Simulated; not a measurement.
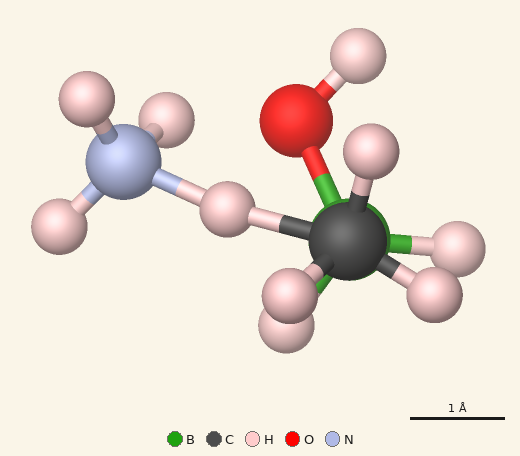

CH10BNO, before the constrained relaxation. The picture is a ball-and-stick view, seen from a free direction.

The reaction that was planned forms B1–O6, H5–N8, C2–H7 and breaks B1–C2, H5–O6, H7–N8 (atoms numbered from 1 in input order).

Computed with an electronic-structure code, RKS PBE0-D4/def2-SVP.

Input
```yaml
crystal:
  periodic: [false, false, false]
  atoms:
    - {symbol: B, position_ang: [-0.537100, -1.072200, 0.303200]}
    - {symbol: C, position_ang: [0.066400, 0.363300, 1.277200]}
    - {symbol: H, position_ang: [-1.631500, -0.805200, -0.092900]}
    - {symbol: H, position_ang: [-0.516800, -1.987600, 1.067100]}
    - {symbol: H, position_ang: [0.350100, 0.085100, -1.524800]}
    - {symbol: O, position_ang: [0.335400, -1.366100, -0.875800]}
    - {symbol: H, position_ang: [-0.018600, 0.725700, -0.081800]}
    - {symbol: N, position_ang: [0.140900, 1.091200, -1.270400]}
    - {symbol: H, position_ang: [1.152500, 0.416800, 1.380600]}
    - {symbol: H, position_ang: [-0.347600, 1.378000, 1.380900]}
    - {symbol: H, position_ang: [-0.286500, -0.102700, 2.194100]}
    - {symbol: H, position_ang: [1.104500, -1.857000, -0.596000]}
    - {symbol: H, position_ang: [-0.717200, 1.405900, -1.701700]}
    - {symbol: H, position_ang: [0.905500, 1.724700, -1.459600]}
basis:
  gaussian: {orbitals: def2-SVP}
hamiltonian: {xc: pbe0, dispersion: d4}
relax: {f_tol: 0.04, max_steps: 150, escape_saddle: false, constraints: [{distance: [0, 5]}, {distance: [4, 7]}, {distance: [1, 6]}, {distance: [0, 1]}, {distance: [4, 5]}, {distance: [6, 7]}]}
```

Launched with:
```bash
dft run in.yaml --threads 3 --pin off --events-out ev --progress --plain --max-ram 6092MiB
```

Question: Where does the constrained relaxation end?

Answer: The atom that moves furthest after the best rigid fit is H11 (0.22 Å). Largest moves by element: H 0.22 Å, O 0.05 Å, B 0.05 Å, N 0.04 Å, C 0.02 Å. Some distances before and after: B1–H3 1.194 → 1.229 Å, B1–H4 1.192 → 1.223 Å, C2–H11 1.087 → 1.100 Å, C2–H10 1.101 → 1.110 Å. Among the angles between lasting bonds that change: H5–N8–H7 88.6° → 91.1°, H9–C2–H11 105.3° → 107.5°. The energy falls by 0.071 eV in 6 accepted moves (7 points after the start). The largest force component left free by the constraints goes from 0.73 to 0.011 eV/Å. The line search rejected the trial step at point 3 of the run, counted from 0.

Final geometry:

```xyz
14

B    -0.4903   -1.0702    0.2785
C     0.0799    0.3549    1.2872
H    -1.6292   -0.7849   -0.0841
H    -0.4291   -1.9728    1.1020
H     0.3996    0.1099   -1.5304
O     0.3776   -1.3523   -0.9068
H    -0.0332    0.7434   -0.0625
N     0.1069    1.0904   -1.2591
H     1.1543    0.2809    1.5253
H    -0.1741    1.4355    1.2867
H    -0.4786   -0.0101    2.1614
H     1.0747   -1.9637   -0.6604
H    -0.7753    1.3438   -1.6978
H     0.8169    1.7952   -1.4398
```

After the run, drawn alike:

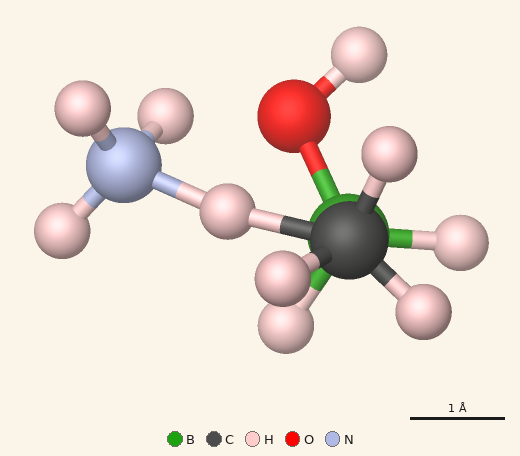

Run time: the PBE0-D4/def2-SVP run behind this (14 atoms in its input) took 20 s of wall time on 3 threads of Intel Xeon at 2.3 GHz. The host was shared, so the time is rough. The program was a development build.
